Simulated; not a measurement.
# BaTiO3 (Barioperovskite, Amm2) under uniaxial strain along c

Aim: how do the optical modes of BaTiO3 (Barioperovskite, Amm2) shift and split under this strain?

Program: an electronic-structure code. Level of theory: DFT LDA, scalar-relativistic, plane waves, PAW; PAW set soft_1. Results are calculated unless marked as measured.

## (1) The starting structure

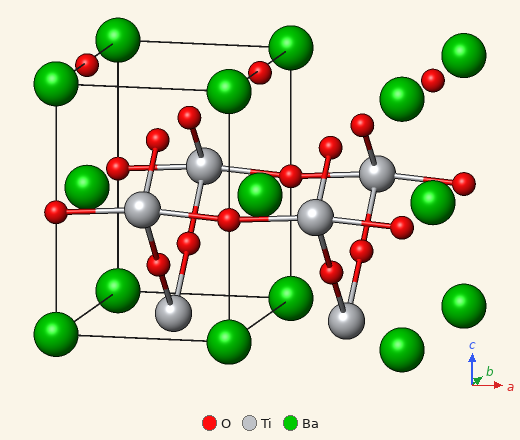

The cell as given, slightly off an axis (oxygen red, titanium light grey, barium green). 2×1×1 cells are drawn. This picture shows the conventional cell, with its axes. Some periodic images of atoms are drawn too.

## (2) A rough relaxation first

The start is far from rest, so a relaxation with loose tolerances brings it close first.

input.yaml reads:

```yaml
crystal:
  lattice:
    - [3.9855, 0.0, 0.0]
    - [0.0, 2.8369, 2.84515]
    - [0.0, -2.8369, 2.84515]
  atoms:
    - { symbol: O, position: [0.0, 0.4874, 0.4874] }
    - { symbol: O, position: [0.5, 0.50524, 0.99184] }
    - { symbol: O, position: [0.5, 0.99184, 0.50524] }
    - { symbol: Ti, position: [0.5, 0.5124, 0.5124] }
    - { symbol: Ba, position: [0.0, 0.0, 0.0] }
kpoints:
  mp_grid: { grid: [6, 6, 6] }
hamiltonian:
  xc: lda
  pseudopotentials: { kind: paw, paw: { folder: soft_1 }, xc_functional: pbe }
scf:
  occupations: { method: gaussian, width: 0.1 }
output:
  forces: true
  stress: true
  eigenvalues: true
relax:
  adjacent_minimum: "off"
  f_tol: 0.05
  max_steps: 80
  cell: { stress_tol: 0.5 }
```

Command:

```console
$ dft run input.yaml --threads 8 --pin off --max-ram 20480MiB --backend cpu --events-out ev --progress --plain --runs-dir out
```

Numbers of over 12 decimals in the logs are rounded to 6 here.

Log:

```text
The last accepted step is kept in <dir> (removed where the run ends without a failure and the disk answers)
Engine: dft, aarch64-unknown-linux-gnu
Pseudopotentials: kind: paw
Pseudopotential: O, paw, valence charge 6, recommended cutoff 420 eV (normal), soft_1/O.paw
Pseudopotential: Ti, paw, valence charge 12, recommended cutoff 420 eV (normal), soft_1/Ti.paw
[...]
cell:  # Å, volume = 61.4738 Å³
    - [3.922116, 6.663293208482651e-18, 0]
    - [4.7429673825478116e-18, 2.796575, 2.802291]
    - [-4.742967382547873e-18, -2.796575, 2.802291]
  atoms:
    - { symbol: O, position: [0, 0.493702, 0.493702] }
    - { symbol: O, position: [0.5, 0.493815, 0.988508] }
    - { symbol: O, position: [0.5, 0.988508, 0.493815] }
    - { symbol: Ti, position: [0.5, 0.515646, 0.515646] }
    - { symbol: Ba, position: [0, 0.0052101, 0.0052101] }
[key lines of the parts left out:]
SCF converged after 6 iterations
Free energy (F): -9904.639949 eV
Fermi energy:    11.517328 eV
P = ⅓ Tr σ = -0.1874 GPa (-1.874 kbar)
```

Run time: 11 s. Hardware: 8 threads of Arm Neoverse V2, shared host; peak memory 0.54 GiB; 79 s of CPU time.

Step by step:

| step | energy less that of the first step (eV) | largest force component (eV/Å) | pressure (GPa) | volume (Å³) |
| --- | --- | --- | --- | --- |
| 1 | 0.0000 | 0.3166 | -8.62 | 64.34 |
| 2 | -0.0979 | 0.3951 | 1.17 | 60.94 |
| 3 | -0.1055 | 0.2112 | 0.60 | 61.04 |
| 4 | -0.1100 | 0.0758 | -0.14 | 61.31 |
| 5 | -0.1104 | 0.0763 | 0.00 | 61.28 |
| 6 | -0.1107 | 0.0678 | -0.11 | 61.36 |
| 7 | -0.1110 | 0.0190 | 0.01 | 61.47 |
| 8* | -0.1032 | 0.0195 | -0.19 | 61.47 |

Relaxation steps marked * repeat the geometry before them on a plane-wave basis chosen anew for their cell, so energy and pressure can jump there.

The run keeps the 4 symmetry operations that it works with, so distortions that break them were not tested.

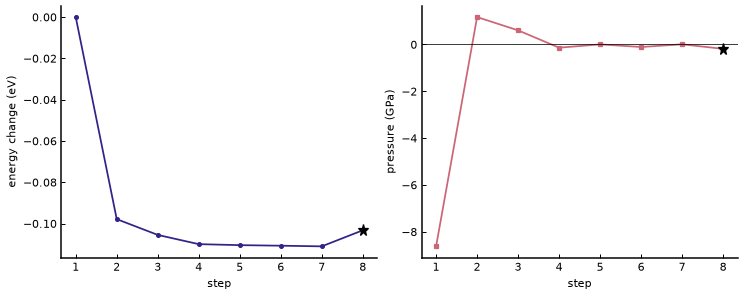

Energy and pressure along the relaxation. Stars mark steps on a basis chosen anew.

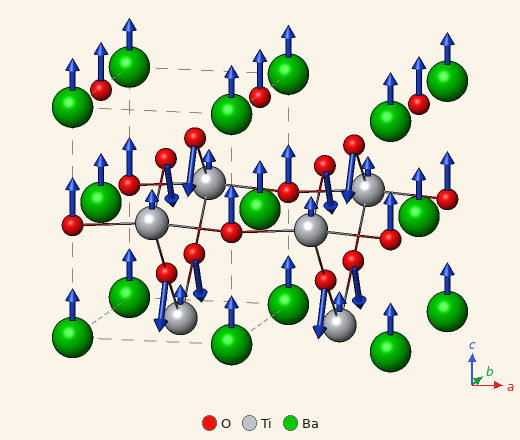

Displacements in the relaxation, exaggerated, measured against the changing cell; the longest in the cell stands for 0.05 Å. 2×1×1 conventional cells are drawn. Some periodic images of atoms are drawn too.

| conventional cell, symmetrised | before | after | change |
| --- | --- | --- | --- |
| a (Å) | 3.986 | 3.922 | -1.6 % |
| b (Å) | 5.674 | 5.593 | -1.4 % |
| c (Å) | 5.690 | 5.605 | -1.5 % |
| volume (Å³/atom) | 12.87 | 12.29 | -4.5 % |

The atoms that moved most (Å, as changes of fractional coordinates times the final cell):

| atom | dx | dy | dz | length |
| --- | --- | --- | --- | --- |
| O2 | 0.000 | -0.023 | -0.041 | 0.047 |
| O3 | 0.000 | 0.023 | -0.041 | 0.047 |
| O1 | 0.000 | 0.000 | 0.035 | 0.035 |
| Ba5 | 0.000 | 0.000 | 0.029 | 0.029 |
| Ti4 | 0.000 | 0.000 | 0.018 | 0.018 |

Numbers from this step:

- pressure: -0.1874 GPa
- gap on the k-mesh: 2.045 eV
- volume per atom: 12.29 Å³

In this step the volume went from 12.87 to 12.29 Å³/atom.

## (3) Relaxation

Harmonic phonons are second derivatives at a point where the forces vanish, and they are wanted at zero stress, so atoms and cell are relaxed first.

input.yaml reads:

```yaml
crystal:
  lattice:
    - [3.9221160255, 0.0, 0.0]
    - [0.0, 2.796575344, 2.8022910327]
    - [0.0, -2.796575344, 2.8022910327]
  atoms:
    - { symbol: O, position: [0.0, 0.4937021781, 0.4937021781] }
    - { symbol: O, position: [0.5, 0.4938145003, 0.9885076675] }
    - { symbol: O, position: [0.5, 0.9885076675, 0.4938145003] }
    - { symbol: Ti, position: [0.5, 0.5156455505, 0.5156455505] }
    - { symbol: Ba, position: [0.0, 0.0052101035, 0.0052101035] }
kpoints:
  mp_grid: { grid: [8, 8, 8] }
hamiltonian:
  xc: lda
  pseudopotentials: { kind: paw, paw: { folder: soft_1 }, xc_functional: pbe }
scf:
  occupations: { method: gaussian, width: 0.02 }
output:
  forces: true
  stress: true
  eigenvalues: true
relax:
  adjacent_minimum: "off"
  f_tol: 0.005
  max_steps: 80
  cell: { stress_tol: 0.05 }
```

Log:

```text
[...]
Crystal: 5 atoms, lattice volume = 61.474 Å³
Basis set: ecut = 420 eV, 1213 PW (Γ)
Bands: 25, of which v1, the nominal top of the filled ones, is band 20 counted from 1 (19 counted from 0)
Symmetry: 4 space group operations
[...]
k-points: 105 of 512 (time reversal used)
[...]
cell:  # Å, volume = 61.3830 Å³
    - [3.924029, 0, -4.620092504507112e-19]
    - [-3.300984395017763e-19, 2.794421, 2.798942]
    - [-3.3009843950178508e-19, -2.794421, 2.798942]
  atoms:
    - { symbol: O, position: [0, 0.493343, 0.493343] }
    - { symbol: O, position: [0.5, 0.494508, 0.988937] }
    - { symbol: O, position: [0.5, 0.988937, 0.494508] }
    - { symbol: Ti, position: [0.5, 0.515040, 0.515040] }
    - { symbol: Ba, position: [0, 0.00505343, 0.00505343] }
[key lines of the parts left out:]
SCF converged after 8 iterations
Free energy (F): -9904.640026 eV
Fermi energy:    11.531059 eV
P = ⅓ Tr σ = -0.0196 GPa (-0.196 kbar)
```

It took 19 s on 8 threads; peak memory 0.59 GiB.

Relaxation path:

| step | energy less that of the first step (eV) | largest force component (eV/Å) | pressure (GPa) | volume (Å³) |
| --- | --- | --- | --- | --- |
| 1 | 0.0000 | 0.0181 | -0.19 | 61.47 |
| 2 | -0.0003 | 0.0090 | 0.02 | 61.41 |
| 3 | -0.0004 | 0.0167 | 0.04 | 61.40 |
| 4 | -0.0004 | 0.0109 | 0.00 | 61.41 |
| 5 | -0.0004 | 0.0442 | -0.02 | 61.31 |
| 6 | -0.0005 | 0.0020 | -0.01 | 61.38 |
| 7* | -0.0001 | 0.0020 | -0.02 | 61.38 |

Relaxation steps marked * repeat the geometry before them on a plane-wave basis chosen anew for their cell, so energy and pressure can jump there. Relaxation step 5 was tried and not accepted.

Forces are held to the 4 operations that the run works with; a distortion that breaks them can't arise in this run.

| conventional cell, symmetrised | before | after | change |
| --- | --- | --- | --- |
| a (Å) | 3.922 | 3.924 | +0.0 % |
| b (Å) | 5.593 | 5.589 | -0.1 % |
| c (Å) | 5.605 | 5.598 | -0.1 % |
| volume (Å³/atom) | 12.29 | 12.28 | -0.1 % |

This step gave:

```yaml
pressure: -0.01964 GPa
gap_on_the_k_mesh: 2.031 eV
volume_per_atom: 12.28 Å³
```

In this step the volume went from 12.29 to 12.28 Å³/atom.

## (4) Tight relaxation

Phonons need small forces and stress, so the relaxation is finished with tight tolerances on 8×8×8 k points.

input.yaml, the sections that differ from step 3:

```yaml
crystal:
  lattice:
    - [3.9240292215, 0.0, 0.0]
    - [0.0, 2.7944207248, 2.7989419089]
    - [0.0, -2.7944207248, 2.7989419089]
  atoms:
    - { symbol: O, position: [0.0, 0.4933427498, 0.4933427498] }
    - { symbol: O, position: [0.5, 0.4945075461, 0.9889366771] }
    - { symbol: O, position: [0.5, 0.9889366771, 0.4945075461] }
    - { symbol: Ti, position: [0.5, 0.5150396014, 0.5150396014] }
    - { symbol: Ba, position: [0.0, 0.0050534255, 0.0050534255] }
scf:
  occupations: { method: fixed }
relax:
  adjacent_minimum: "off"
  f_tol: 0.001
  max_steps: 60
  cell: { stress_tol: 0.01 }
# kpoints, hamiltonian, output: as in step 3
```

Log:

```text
[...]
Crystal: 5 atoms, lattice volume = 61.383 Å³
Basis set: ecut = 420 eV, 1213 PW (Γ)
Bands: 25, of which v1, the nominal top of the filled ones, is band 20 counted from 1 (19 counted from 0)
Symmetry: 4 space group operations
[...]
k-points: 105 of 512 (time reversal used)
[...]
cell:  # Å, volume = 61.3782 Å³
    - [3.924190, 0, 0]
    - [0, 2.794054, 2.798976]
    - [0, -2.794054, 2.798976]
  atoms:
    - { symbol: O, position: [0, 0.493347, 0.493347] }
    - { symbol: O, position: [0.5, 0.494483, 0.988917] }
    - { symbol: O, position: [0.5, 0.988917, 0.494483] }
    - { symbol: Ti, position: [0.5, 0.515058, 0.515058] }
    - { symbol: Ba, position: [0, 0.00507426, 0.00507426] }
[key lines of the parts left out:]
SCF converged after 5 iterations
Free energy (F): -9904.640022 eV
Fermi energy:    10.516475 eV
P = ⅓ Tr σ = 0.0001 GPa (0.001 kbar)
```

It took 16 s on 8 threads; peak memory 0.59 GiB; 2 min of CPU time.

Little changed from the start: no atom moved by 0.005 Å and no cell edge by 0.1 %.

This step gave:

| Quantity | Value |
| --- | --- |
| pressure | 7.36e-5 GPa |
| gap on the k-mesh | 2.032 eV |

The largest force component left is 0.52 meV/Å and the pressure is 0.000 GPa, within the tolerances set. The cell now holds 12.28 Å³/atom.

## (5) Zone-centre response at rest

The modes at rest are the reference of the series, and the response to a field gives the dielectric tensor and the Born charges.

input.yaml, the sections that differ from step 4:

```yaml
crystal:
  lattice:
    - [3.9241903952, 0.0, 0.0]
    - [0.0, 2.7940537468, 2.7989758048]
    - [0.0, -2.7940537468, 2.7989758048]
  atoms:
    - { symbol: O, position: [0.0, 0.4933467968, 0.4933467968] }
    - { symbol: O, position: [0.5, 0.4944833334, 0.9889171114] }
    - { symbol: O, position: [0.5, 0.9889171114, 0.4944833334] }
    - { symbol: Ti, position: [0.5, 0.5150584947, 0.5150584947] }
    - { symbol: Ba, position: [0.0, 0.0050742636, 0.0050742636] }
output:
  eigenvalues: true
phonons:
  method: dfpt
  dielectric: true
  rigid_motions: translations
# kpoints, hamiltonian, scf: as in step 4
# relax: removed
```

Log:

```text
[...]
Crystal: 5 atoms, lattice volume = 61.378 Å³
Basis set: ecut = 420 eV, 1213 PW (Γ), exchange–correlation on 54×54×54 points (8 copies of the dense FFT grid, shifted against one another)
Bands: 25, of which v1, the nominal top of the filled ones, is band 20 counted from 1 (19 counted from 0)
Symmetry: 4 space group operations
k-points: 260 of 512 (irreducible under 1 space group operation, time reversal used)
[...]
SCF iter   1: F=—  HF=-9905.107276 eV  |F-HF|=—  |Δ(HF+E_count)|=         —  Δρ=5.42e-2  dr2=1.87e0  ethr=3.10e-3  ⟨swp⟩=4.8  Hψ=25247  notcnv=0  defer=546
[...]
SCF iter  11: F=-9904.640021 eV  HF=-9904.640021 eV  |F-HF|=1.82e-12  |Δ(HF+E_count)|=  6.18e-11  Δρ=1.18e-7  dr2=1.06e-11  ethr=1.00e-12  ⟨swp⟩=11.8  Hψ=41330  notcnv=0
SCF 1 converged in 11 iterations: F = -9904.640021 eV  dr2 = 1.06e-11
[...]
NSCF: frozen V_eff on 2 k-points
DFPT response loops at Γ: preconditioner auto → none (the input reference at scf.mixing.eps_inf says where Resta's filter doesn't serve); β = 0.50; Broyden in place of MSR1
── the response to a field inside a basis, on 8×8×8 k-points: an SCF that follows is theirs, and a resumed run solves both again ──
Bands: 21, of which v1, the nominal top of the filled ones, is band 20 counted from 1 (19 counted from 0)
k-points: 80 of 512 (time reversal used)
[...]
Eigensolver: Dense (80 Hₖ)
SCF iter   1: F=—  HF=-9904.636538 eV  |F-HF|=—  |Δ(HF+E_count)|=         —  Δρ=4.73e-4  dr2=2.53e-5  ethr=1.00e-1
[...]
SCF iter   4: F=-9904.636529 eV  HF=-9904.636530 eV  |F-HF|=4.15e-8  |Δ(HF+E_count)|=   4.65e-7  Δρ=1.46e-5  dr2=7.45e-8  ethr=5.46e-9
SCF 1 converged in 4 iterations: F = -9904.636529 eV  dr2 = 7.45e-8
[...]
SCF converged after 11 iterations
Free energy (F): -9904.640021 eV
[...]
Internal energy: -9904.640021 eV  (E = F + TS)
E sigma→0 (E₀):  -9904.640021 eV
Fermi energy:    10.516474 eV
[...]
--- Band table (eV; the first three rows and the last of 260) ---
  k-point 0: bands = [... 16 lower, 9.2972, 10.2568, 10.2645, 10.3379, 12.5482, 12.6789, 12.7376, 15.0671, ... 1 higher]
  k-point 1: bands = [... 16 lower, 9.1786, 9.9360, 10.1662, 10.2530, 12.6193, 12.9274, 12.9707, 15.0756, ... 1 higher]
  k-point 2: bands = [... 16 lower, 8.8957, 9.3099, 9.9653, 10.0542, 12.6726, 13.5590, 13.5610, 15.0765, ... 1 higher]
  k-point 259: bands = [... 16 lower, 8.2201, 10.4324, 10.5065, 10.5165, 15.0476, 15.0686, 15.1215, 17.3963, ... 1 higher]
--- Phonons (Γ-DFPT): 12 representative perturbations + reference, on 260 of 512 k-points (Σ response iterations 37) ---
  k mesh reduced under 1 symmetry operation, with k and −k counted as one. Each operation leaves every solved perturbation unchanged. A smaller set is not considered because the run solves the response to a homogeneous field
  ASR residual: 5.252e-5 → 0.000e0 eV/Å²; symmetrization residual: 2.507e-5 eV/Å²
  ASR residual per site (eV/Å²): 5.25e-5 2.64e-5 2.64e-5 2.91e-5 4.34e-5
  Γ frequencies (cm⁻¹): -68.65 0.00 0.00 0.00 168.79 175.96 178.84 196.80 234.61 283.31 289.25 295.63 481.42 484.93 510.34
  ε∞ (high-frequency dielectric tensor):
        6.502587     0.000000     0.000000
        0.000000     6.312654     0.000000
        0.000000     0.000000     6.045328
  softest optical mode at Γ: -68.65 cm⁻¹; the repairs (sum rule, projections) moved no ω² at Γ by more than (2.70 cm⁻¹)²
  Born effective charges Z* (e; rows j = field, columns β = displacement):
    site 0:
        -5.62790    0.00000    0.00000
         0.00000   -2.06624    0.00000
         0.00000    0.00000   -2.07777
    site 1:
        -2.11769    0.00000    0.00000
         0.00000   -3.76718    1.64178
        -0.00000    1.52554   -3.48693
    site 2:
        -2.11769    0.00000    0.00000
         0.00000   -3.76718   -1.64178
        -0.00000   -1.52554   -3.48693
    site 3:
         7.09227    0.00000    0.00000
         0.00000    6.78264    0.00000
         0.00000    0.00000    6.25667
    site 4:
         2.77101    0.00000    0.00000
         0.00000    2.81796    0.00000
         0.00000    0.00000    2.79496
  Z* charge neutrality: 8.859e-4 e pre-enforcement
  solved inside a basis spanned on kpoints, on 8×8×8 k-points, its susceptibility summed on 12×12×12: ε∞ is read to err by 1.8e-2, Z* by 3.4e-2 e (field_mesh: kpoints solves on kpoints); Z* is corrected for what the basis lacks
  optical modes at Γ without the LO–TO term, one row a degenerate level:
      ω (cm⁻¹)  modes    IR ((D/Å)²/amu)
        -68.65      1            77.6077
        168.79      1            32.9776
        175.96      1             8.7709
        178.84      1             1.5896
        196.80      1            37.6043
        234.61      1            50.4166
        283.31      1             0.1018
        289.25      1             0.0000
        295.63      1             0.0539
        481.42      1             4.9433
        484.93      1             7.6826
        510.34      1             8.9417
  optical modes at Γ + LO–TO along q̂ = [1.0000, 0.0000, 0.0000]:
      ω (cm⁻¹)  modes    IR ((D/Å)²/amu)
        168.79      1            32.9776
        175.96      1             8.7709
        176.55      1             0.0143
        196.80      1            37.6043
        234.61      1            50.4166
        283.31      1             0.1018
        289.25      1             0.0000
        295.63      1             0.0539
        453.69      1             3.8254
        484.93      1             7.6826
[...]
optical modes at Γ + LO–TO along q̂ = [0.0000, 1.0000, 0.0000]:
      ω (cm⁻¹)  modes    IR ((D/Å)²/amu)
[...]
optical modes at Γ + LO–TO along q̂ = [0.0000, 0.0000, 1.0000]:
      ω (cm⁻¹)  modes    IR ((D/Å)²/amu)
        -68.65      1            77.6077
        168.79      1            32.9776
        178.84      1             1.5896
        185.15      1             0.0331
        196.80      1            37.6043
        283.31      1             0.1018
        289.25      1             0.0000
        295.57      1             0.0007
        462.44      1             4.7419
        481.42      1             4.9433
        484.93      1             7.6826
        700.20      1            63.4072
```

Elapsed: 2 min, on 8 threads; peak memory 2 GiB; 15 min of CPU time.

Numbers from this step:

```
sum-rule residual before enforcement                    : 5.25e-5 eV/Å²
miss of the charge sum rule                             : 8.86e-4 e
estimated error of the dielectric tensor                : 0.01842
estimated error of the Born charges                     : 0.03354 e
point group                                             : mm2
highest optical mode at the zone centre (no LO-TO term) : 510.3 cm⁻¹
lowest optical zone-centre mode                         : -68.65 cm⁻¹
mean high-frequency dielectric constant                 : 6.287
largest Born charge (third of the trace)                : 6.711 e
top of the zone-centre spectrum with the field          : 705.6 cm⁻¹
```

Without the LO-TO term. Patterns of degenerate modes are one choice out of their space. The modes at Γ (shares of kinetic energy by element, %) (negative means imaginary):

| mode | frequency (cm⁻¹) | symmetry | O % | Ti % | Ba % |
| --- | --- | --- | --- | --- | --- |
| 1 | -68.7 | B1 | 55 | 45 | 0 |
| 2 | 0.0 | acoustic | 21 | 21 | 59 |
| 3 | 0.0 | acoustic | 21 | 21 | 59 |
| 4 | 0.0 | acoustic | 21 | 21 | 59 |
| 5 | 168.8 | B2 | 69 | 1 | 30 |
| 6 | 176.0 | A1 | 43 | 17 | 40 |
| 7 | 178.8 | B1 | 26 | 33 | 41 |
| 8 | 196.8 | B2 | 11 | 78 | 11 |
| 9 | 234.6 | A1 | 37 | 62 | 1 |
| 10 | 283.3 | B2 | 100 | 0 | 0 |
| 11 | 289.2 | A2 | 100 | 0 | 0 |
| 12 | 295.6 | A1 | 100 | 0 | 0 |
| 13 | 481.4 | B1 | 99 | 1 | 0 |
| 14 | 484.9 | B2 | 100 | 0 | 0 |
| 15 | 510.3 | A1 | 100 | 0 | 0 |

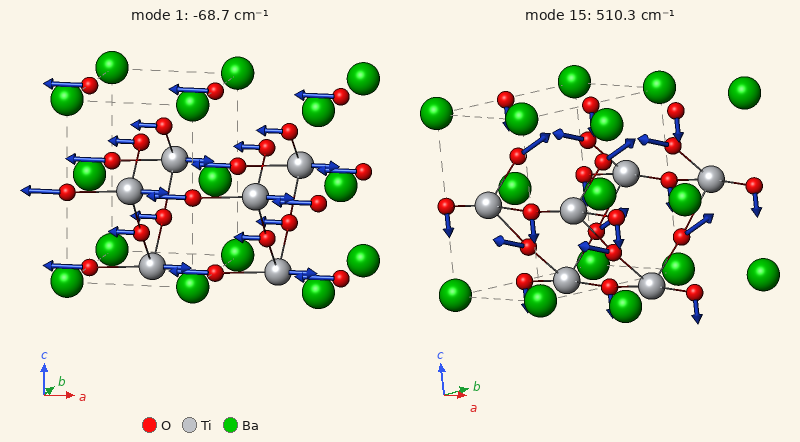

Displacement patterns of modes 1 and 15 at Γ; arrows are exaggerated. 2×1×1 conventional cells are drawn. Some periodic images of atoms are drawn too.

Optical modes at the zone centre, without and with the macroscopic field of the longitudinal modes; each column is sorted by frequency, so a row need not hold one and the same mode. Modes with and without the field, by row:

| rank among optical modes | no field (cm⁻¹) | q along (1, 0, 0) (cm⁻¹) | q along (0, 1, 0) (cm⁻¹) | q along (0, 0, 1) (cm⁻¹) |
| --- | --- | --- | --- | --- |
| 1 | -68.7 | 168.8 | -68.7 | -68.7 |
| 2 | 168.8 | 176 | 176 | 168.8 |
| 3 | 176 | 176.6 | 178.8 | 178.8 |
| 4 | 178.8 | 196.8 | 182.2 | 185.2 |
| 5 | 196.8 | 234.6 | 234.6 | 196.8 |
| 6 | 234.6 | 283.3 | 283.2 | 283.3 |
| 7 | 283.3 | 289.2 | 289.2 | 289.2 |
| 8 | 289.2 | 295.6 | 295.6 | 295.6 |
| 9 | 295.6 | 453.7 | 450.4 | 462.4 |
| 10 | 481.4 | 484.9 | 481.4 | 481.4 |
| 11 | 484.9 | 510.3 | 510.3 | 484.9 |
| 12 | 510.3 | 686.8 | 705.6 | 700.2 |

Born charge (rows field, columns displacement) (e), principal values of the symmetric part by kind of site:

| atom | atoms with these values | low | middle | high | mean |
| --- | --- | --- | --- | --- | --- |
| O1 | 1 | -5.63 | -2.08 | -2.07 | -3.26 |
| O2 | 2 | -5.22 | -2.12 | -2.04 | -3.12 |
| Ti4 | 1 | 6.26 | 6.78 | 7.09 | 6.71 |
| Ba5 | 1 | 2.77 | 2.79 | 2.82 | 2.79 |

In full for O1:

```
-5.63  0.00  0.00
 0.00 -2.07  0.00
 0.00  0.00 -2.08
```

High-frequency dielectric tensor:

```
6.50 0.00 0.00
0.00 6.31 0.00
0.00 0.00 6.05
```

Transverse modes; imaginary modes are left out. Lines of the infrared spectrum (strongest = 100):

| position (cm⁻¹) | label | relative intensity |
| --- | --- | --- |
| 169 | B2 | 65 |
| 176 | A1 | 17 |
| 179 | B1 | 3.2 |
| 197 | B2 | 75 |
| 235 | A1 | 100 |
| 283 | B2 | 0.2 |
| 289 | A2 | 0.0 |
| 296 | A1 | 0.1 |
| 481 | B1 | 10 |
| 485 | B2 | 15 |
| 510 | A1 | 18 |

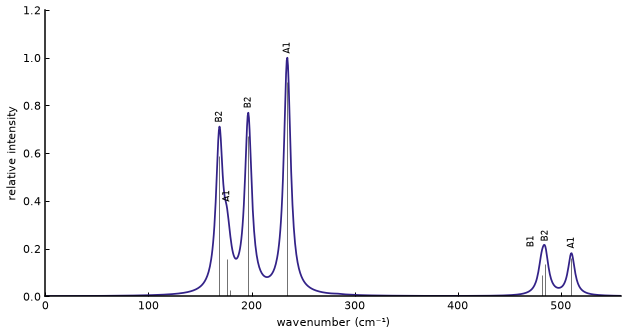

The infrared spectrum, broadened with Lorentzians of width 8 cm⁻¹; bars mark the lines.

Before it was imposed, the acoustic sum rule was missed by 5.3e-5 eV/Å² and the charge sum rule by 8.9e-4 e. Small misses are needed for a sound result but don't prove that mesh and cutoff are converged. The lowest optical mode is imaginary, 68.7i cm⁻¹, so the energy falls along it.

(Part 1 of 3 ends here.)

[Logs are printed without paths, hosts, clocks, repeated set-up lines and the standing remarks that a program may print on its own settings, such as how far it seeks lower states.]

[Hosts, paths, dates, database ids (printed as entryN), source tags and the programs' standing remarks are cut or masked in the printed files.]
